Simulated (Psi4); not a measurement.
# Energy and gradient calculation of NF3 (part 1 of 2)

NF3, SMILES FN(F)F, computed with MP2/cc-pVTZ-F12, RHF (Psi4 1.11).

The geometry comes from this level: GFN2-xTB.

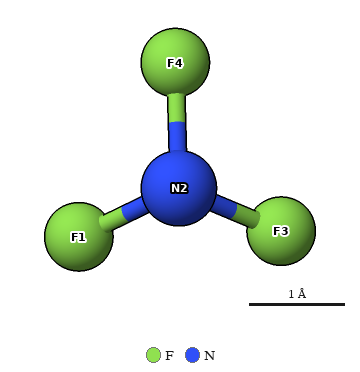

**Figure 1.** The structure as given in the input (ball-and-stick view, seen at a tilt; atoms are numbered from 1 in the order of the input).

The input (calc.in):
```
memory 1.6 GB

molecule {
  0 1
  F
  N 1 r2
  F 2 r3 1 a3
  F 2 r4 1 a4 3 d4

  r2 = 1.35895
  r3 = 1.35906
  a3 = 103.25212
  r4 = 1.358945
  a4 = 103.23308
  d4 = 107.27112
}

set {
  basis       cc-pVTZ-F12
  reference   rhf
  freeze_core true
  mp2_type    df
  scf_type    df
  print       2
}

result, w = gradient('mp2', return_wfn=True)
```

Command:
```bash
psi4 calc.in calc.out -n 1
```

Log:
```
Psi4 1.11 release

gradient() will perform analytic gradient computation.

   => Loading Basis Set <=

    Name: CC-PVTZ-F12
    Role: ORBITAL
    Keyword: BASIS

         ---------------------------------------------------------
                                   SCF
                              RHF Reference
                        1 Threads,   1525 MiB Core
         ---------------------------------------------------------

  ==> Geometry <==

    Molecular point group: c1
    Full point group: C1

    Geometry (in Angstrom), charge = 0, multiplicity = 1:

       Center              X                  Y                   Z               Mass
    ------------   -----------------  -----------------  -----------------  -----------------
         F           -0.338022880474     0.248890557136    -1.161917377296    18.998403162730
         N           -0.338022880474     0.248890557136     0.197032622704    14.003074004430
         F           -0.338022880474    -1.073978731265     0.508578653664    18.998403162730
         F            0.925190879615     0.641639446321     0.508112707878    18.998403162730

  Running in c1 symmetry.

  Rotational constants: A =      0.35972  B =      0.35957  C =      0.19547 [cm^-1]
  Rotational constants: A =  10784.19819  B =  10779.72834  C =   5859.90107 [MHz]
  Nuclear repulsion =  133.948499922125819

  Charge       = 0
  Multiplicity = 1
  Electrons    = 34
  Nalpha       = 17
  Nbeta        = 17

  ==> Algorithm <==

  SCF Algorithm Type is DF.
  DIIS enabled.
  MOM disabled.
  Fractional occupation disabled.
  Guess Type is SAD.
  Energy threshold   = 1.00e-10
  Density threshold  = 1.00e-10
  Integral threshold = 1.00e-12

  ==> Primary Basis <==

  -AO BASIS SET INFORMATION:
    Name                   = CC-PVTZ-F12
    Blend                  = CC-PVTZ-F12
    Total number of shells = 68
    Number of primitives   = 136
    Number of AO           = 248
    Number of SO           = 212
    Maximum AM             = 3
    Spherical Harmonics    = TRUE

  -Contraction Scheme:
    Atom   Type   All Primitives // Shells:
   ------ ------ --------------------------
       1     F     22s 7p 3d 2f // 6s 6p 3d 2f
       2     N     22s 7p 3d 2f // 6s 6p 3d 2f
       3     F     22s 7p 3d 2f // 6s 6p 3d 2f
       4     F     22s 7p 3d 2f // 6s 6p 3d 2f

   => Loading Basis Set <=

    Name: (CC-PVTZ-F12 AUX)
    Role: JKFIT
    Keyword: DF_BASIS_SCF

  ==> Integral Setup <==

  DFHelper Memory: AOs need 0.151 GiB; user supplied 1.118 GiB.
  SCF_SUBTYPE=INCORE selected. In-core MEM_DF algorithm will be used.
  Using in-core AOs.

  ==> MemDFJK: Density-Fitted J/K Matrices <==

    J tasked:                   Yes
    K tasked:                   Yes
    wK tasked:                   No
    Memory [MiB]:              1144
    Algorithm:                 Core
    Schwarz Cutoff:           1E-12
    Mask sparsity (%):       2.9192
    Fitting Condition:        1E-10

   => Auxiliary Basis Set <=

  -AO BASIS SET INFORMATION:
    Name                   = (CC-PVTZ-F12 AUX)
    Blend                  = CC-PVQZ-JKFIT
    Total number of shells = 112
    Number of primitives   = 112
    Number of AO           = 568
    Number of SO           = 424
    Maximum AM             = 5
    Spherical Harmonics    = TRUE

  -Contraction Scheme:
    Atom   Type   All Primitives // Shells:
   ------ ------ --------------------------
       1     F     10s 7p 5d 3f 2g 1h // 10s 7p 5d 3f 2g 1h
       2     N     10s 7p 5d 3f 2g 1h // 10s 7p 5d 3f 2g 1h
       3     F     10s 7p 5d 3f 2g 1h // 10s 7p 5d 3f 2g 1h
       4     F     10s 7p 5d 3f 2g 1h // 10s 7p 5d 3f 2g 1h

  Minimum eigenvalue in the overlap matrix is 3.0397740232E-04.
  Reciprocal condition number of the overlap matrix is 3.8549684722E-05.
    Using symmetric orthogonalization.

  ==> Pre-Iterations <==

  SCF Guess: Superposition of Atomic Densities via on-the-fly atomic UHF (no occupation information).

   -------------------------
    Irrep   Nso     Nmo
   -------------------------
     A        212     212
   -------------------------
    Total     212     212
   -------------------------

  ==> Iterations <==

                           Total Energy        Delta E     RMS |[F,P]|

   @DF-RHF iter SAD:  -352.01433995064673   -3.52014e+02   0.00000e+00
   @DF-RHF iter   1:  -352.56088828029812   -5.46548e-01   3.00019e-03 ADIIS/DIIS
   @DF-RHF iter   2:  -352.64094593557570   -8.00577e-02   2.26639e-03 ADIIS/DIIS
   @DF-RHF iter   3:  -352.70579554561084   -6.48496e-02   2.46967e-04 ADIIS/DIIS
   @DF-RHF iter   4:  -352.70758762694794   -1.79208e-03   9.66246e-05 DIIS
   @DF-RHF iter   5:  -352.70791621094526   -3.28584e-04   2.85093e-05 DIIS
   @DF-RHF iter   6:  -352.70795844182089   -4.22309e-05   6.21654e-06 DIIS
   @DF-RHF iter   7:  -352.70796087763682   -2.43582e-06   1.47515e-06 DIIS
   @DF-RHF iter   8:  -352.70796102484621   -1.47209e-07   4.17854e-07 DIIS
   @DF-RHF iter   9:  -352.70796103606193   -1.12157e-08   1.34609e-07 DIIS
   @DF-RHF iter  10:  -352.70796103739951   -1.33758e-09   3.27976e-08 DIIS
   @DF-RHF iter  11:  -352.70796103744777   -4.82601e-11   1.22483e-08 DIIS
   @DF-RHF iter  12:  -352.70796103745113   -3.35376e-12   3.66031e-09 DIIS
   @DF-RHF iter  13:  -352.70796103745215   -1.02318e-12   6.75892e-10 DIIS
   @DF-RHF iter  14:  -352.70796103745226   -1.13687e-13   1.80279e-10 DIIS
   @DF-RHF iter  15:  -352.70796103745226    0.00000e+00   5.71451e-11 DIIS
  Energy and wave function converged.

  ==> Post-Iterations <==

    Orbital Energies [Eh]
    ---------------------

    Doubly Occupied:

       1A    -26.389864     2A    -26.389842     3A    -26.389809
       4A    -15.901317     5A     -1.800406     6A     -1.661905
       7A     -1.661862     8A     -1.119407     9A     -0.857997
      10A     -0.857967    11A     -0.849717    12A     -0.744738
      13A     -0.744708    14A     -0.688840    15A     -0.688813
      16A     -0.685697    17A     -0.551791

    Virtual:

      18A      0.083425    19A      0.093710    20A      0.093712
      21A      0.094299    22A      0.177664    23A      0.177671
      24A      0.200198    25A      0.200202    26A      0.200465
      27A      0.237982    28A      0.260897    29A      0.262574
      30A      0.262641    31A      0.271337    32A      0.271339
      33A      0.313978    34A      0.355543    35A      0.404408
      36A      0.404415    37A      0.587357    38A      0.587380
      39A      0.592394    40A      0.803461    41A      0.824503
      42A      0.824534    43A      0.842887    44A      0.842925
      45A      0.898126    46A      0.924870    47A      0.971449
      48A      0.986254    49A      0.986270    50A      1.041669
      51A      1.068862    52A      1.068886    53A      1.221522
      54A      1.221608    55A      1.267358    56A      1.362984
      57A      1.363014    58A      1.401920    59A      1.448109
      60A      1.448266    61A      1.571919    62A      1.604593
      63A      1.604616    64A      1.767189    65A      1.767261
      66A      1.822524    67A      1.908727    68A      1.908757
      69A      1.934766    70A      2.014000    71A      2.029184
      72A      2.029230    73A      2.244362    74A      2.245629
      75A      2.245704    76A      2.355064    77A      2.496120
      78A      2.496178    79A      2.518478    80A      2.654211
      81A      2.854950    82A      2.855176    83A      3.065875
      84A      3.113599    85A      3.113645    86A      3.157020
      87A      3.258965    88A      3.258997    89A      3.323513
      90A      3.323660    91A      3.379190    92A      3.400482
      93A      3.465982    94A      3.465985    95A      3.492922
      96A      3.493048    97A      3.542102    98A      3.608019
      99A      3.608074   100A      3.744956   101A      3.745160
     102A      3.772584   103A      3.831109   104A      4.018824
     105A      4.018910   106A      4.059054   107A      4.059189
     108A      4.071233   109A      4.238164   110A      4.269371
     111A      4.280906   112A      4.281137   113A      4.391691
     114A      4.391802   115A      4.449643   116A      4.474907
     117A      4.475089   118A      4.523339   119A      4.551351
     120A      4.717079   121A      4.717098   122A      4.772628
     123A      4.772668   124A      4.813186   125A      4.879866
     126A      4.990299   127A      4.990420   128A      5.220760
     129A      5.220830   130A      5.224669   131A      5.265412
     132A      5.265776   133A      5.297883   134A      5.603902
     135A      5.973486   136A      5.973509   137A      6.156984
     138A      6.420733   139A      6.420843   140A      6.493123
     141A      6.905660   142A      6.905918   143A      7.288877
     144A      8.032434   145A      8.409799   146A      8.409964
     147A     10.371974   148A     10.372087   149A     10.381940
     150A     10.788575   151A     10.788642   152A     11.230573
     153A     11.230660   154A     11.248141   155A     11.284928
     156A     11.285001   157A     11.315847   158A     11.352398
     159A     11.352564   160A     11.496497   161A     11.496718
     162A     11.536162   163A     11.558449   164A     11.558878
     165A     11.558899   166A     11.611224   167A     11.628520
     168A     11.628581   169A     11.651065   170A     11.683237
     171A     11.854596   172A     11.854942   173A     12.056574
     174A     12.119328   175A     12.119437   176A     12.219569
     177A     12.673574   178A     12.673603   179A     12.954887
     180A     12.954964   181A     13.183926   182A     13.468189
     183A     13.539709   184A     13.539772   185A     13.551754
     186A     13.577801   187A     13.577837   188A     13.671542
     189A     13.760502   190A     13.760823   191A     13.868563
     192A     13.868598   193A     14.003688   194A     14.456971
     195A     14.656757   196A     14.657116   197A     29.343511
     198A     29.889459   199A     29.889646   200A     31.441135
     201A     46.825827   202A     46.865633   203A     46.865710
     204A     46.925156   205A     47.246103   206A     47.246401
     207A     47.658245   208A     47.658247   209A     47.850727
     210A     54.459723   211A     54.708761   212A     54.709100

    Final Occupation by Irrep:
              A
    DOCC [    17 ]
    NA   [    17 ]
    NB   [    17 ]

  @DF-RHF Final Energy:  -352.70796103745226

   => Energetics <=

    Nuclear Repulsion Energy =            133.9484999221258192
    One-Electron Energy =                -757.3435609932798798
    Two-Electron Energy =                 270.6871000337017676
    Total Energy =                       -352.7079610374522645

Computation Completed

Properties will be evaluated at   0.000000,   0.000000,   0.000000 [a0]

Properties computed using the SCF density matrix

 Multipole Moments:

 ------------------------------------------------------------------------------------
     Multipole            Electronic (a.u.)      Nuclear  (a.u.)        Total (a.u.)
 ------------------------------------------------------------------------------------
```

Timing: the Psi4 run behind this (4 atoms in its input) took 12 s (wall time) on one thread of Intel Xeon 6975P-C (Granite Rapids). The host was shared with other jobs.
